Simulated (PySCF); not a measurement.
# AsF3 (arsenic trifluoride) at SVWN5/cc-pVDZ

Aim: the energy change on altering one bond length of AsF3 (arsenic trifluoride) at SVWN5/cc-pVDZ, from 2 runs. 

The calculation is run with PySCF 2.14.0.

2 further runs of the same task are left out: 2 set aside as unsound or not needed. Runs told in other sessions of the task aren't counted.

## (1) The molecule

AsF3: 4 atoms, total charge 0, spin state singlet. As SMILES, `F[As](F)F`. Geometry: a GFN2-xTB relaxation, a rough one for these elements and not checked as a minimum.

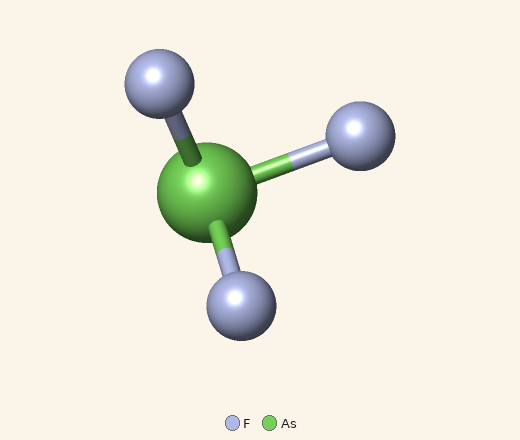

The structure, seen from a chosen angle (fluorine light blue, arsenic green).

## (2) The energy at SVWN5/cc-pVDZ

Contents of calc.py:

```python
from pyscf import gto, dft

mol = gto.M(
    atom='''
F     -0.422490     0.400770     1.336680
As    -0.493240    -0.488210    -0.134190
F      1.191490    -0.833320    -0.106760
F     -0.275770     0.920760    -1.095730
''',
    basis='cc-pvdz',
    verbose=3,
    max_memory=1860,
)

mf = dft.RKS(mol, xc='svwn')
mf.grids.level = 5
mf.conv_tol = 1e-10
mf.kernel()
if not mf.converged:
    mf = mf.newton().run(mf.mo_coeff, mf.mo_occ)

e_final = mf.e_tot
print('Final energy', e_final)
```

Launch:

```console
$ OMP_NUM_THREADS=1 python calc.py
```

The program printed:

```text
converged SCF energy = -2530.28570673068
Final energy -2530.285706730684
```

Wall time 6 s (1 thread of Arm Neoverse V2, shared host); peak memory 0.24 GiB.

## (3) The distorted shape, same level

Contents of calc.py:

```python
from pyscf import gto, dft

mol = gto.Mole()
mol.atom = '''
F     -0.778337     1.009318     2.942863
As    -0.932089    -0.922583    -0.253582
F      2.251590    -1.574747    -0.201747
F     -0.521130     1.739984    -2.070630
'''
mol.verbose = 3
mol.max_memory = 1860
mol.unit = 'bohr'
mol.spin = 0
mol.basis = 'cc-pvdz'
mol.build()

ks = dft.RKS(mol, xc='svwn')
ks.conv_tol = 1e-10
ks.grids.level = 5
ks.kernel()
if not ks.converged:
    ks = ks.newton().run(ks.mo_coeff, ks.mo_occ)

etot = ks.e_tot
print('E = %.10f Eh' % etot)
```

Launch:

```console
$ OMP_NUM_THREADS=1 python calc.py
```

The program printed:

```text
converged SCF energy = -2530.26621321049
E = -2530.2662132105 Eh
```

Run time: 6.9 s. Hardware: 1 thread of Arm Neoverse V2, shared host; peak memory 0.23 GiB.

## (4) Outcome

Level: SVWN5/cc-pVDZ.

| quantity | value |
| --- | --- |
| first shape: total energy | -2530.28571 Eh |
| first shape: dipole moment | 2.54 D |
| first shape: HOMO energy | -8.39 eV |
| first shape: LUMO energy | -1.90 eV |
| first shape: HOMO–LUMO gap | 6.48 eV |
| distorted shape: total energy | -2530.26621 Eh |
| distorted shape: dipole moment | 3.22 D |
| distorted shape: HOMO energy | -8.17 eV |
| distorted shape: LUMO energy | -2.96 eV |
| distorted shape: HOMO–LUMO gap | 5.20 eV |
| energy change with the F1–As2 bond stretched from 1.720 to 1.978 Å | 0.530 eV |

In words: With the F1–As2 bond stretched from 1.720 to 1.978 Å the energy rises by 0.53 eV (12.2 kcal/mol). The first shape isn't relaxed at this level, so the change isn't measured from a minimum. Mulliken charges (first shape) run from -0.28 on F1 to +0.85 on As2. Mulliken charges (distorted shape) run from -0.35 on F1 to +0.89 on As2.
